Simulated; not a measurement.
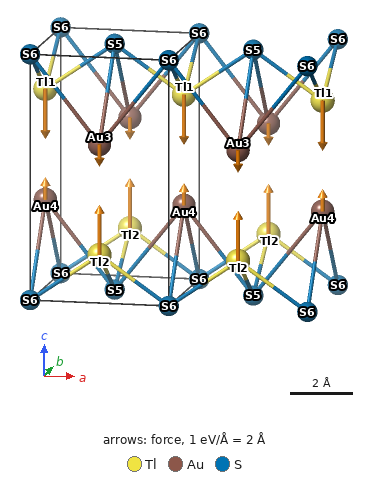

Starting geometry of crystalline TlAuS (built on the CaClF-129 type type) with the computed forces as orange arrows. Style: ball-and-stick. Shown: the cell of the calculation, repeated 2 × 1 × 1 with one cell outlined, slightly off an axis.

Computed with DFT, PBEsol, plane waves, PAW. Settings: plane-wave cutoff 420 eV; k-point mesh 6 × 6 × 4; occupations fermi dirac; smearing width 0.03 eV; no spin polarisation; cell and atoms relaxed; force threshold 0.01 eV/Å; at most 120 steps.

Is this structure relaxed? If not, where do the atoms go?

Answer. It isn't relaxed: the largest force vector, on Tl atoms, is 0.83 eV/Å. The final displacements have little in common with the starting forces (cosine between the two patterns 0.26). The largest moves relative to the cell, 1.70 Å, are those of Au3 and Au4. Au3 goes along +c. Largest moves by element: Au 1.70 Å, Tl 1.38 Å. S stays in place. Cell: a = b 4.580 → 4.990 Å (+9.0 %), c 8.084 → 5.791 Å (−28.4 %). Volume −15.0 %. Some distances before and after: Au3–S5 3.671 → 2.520 Å, Tl1–S5 2.781 → 3.537 Å. The space group stays P4/nmm (No. 129). After 21 accepted moves (23 points after the start) the energy has fallen by 4.522 eV per cell of the calculation. Largest force component: 0.83 eV/Å at the start, 0.0036 eV/Å at the end. Pressure: −4.83 GPa at the start and 0.00 GPa at the end. The line search rejected the trial step at point 3 of the run, counted from 0. The SCF was repeated once at an unchanged geometry on a basis and grid sized afresh for the cell, which shifted the energy by 1.5 meV per cell of the calculation at most. The run took 2.1 min on 2 threads of AMD EPYC 7R13 Processor (Zen 3), with other jobs on the host, peak memory 0.71 GiB.
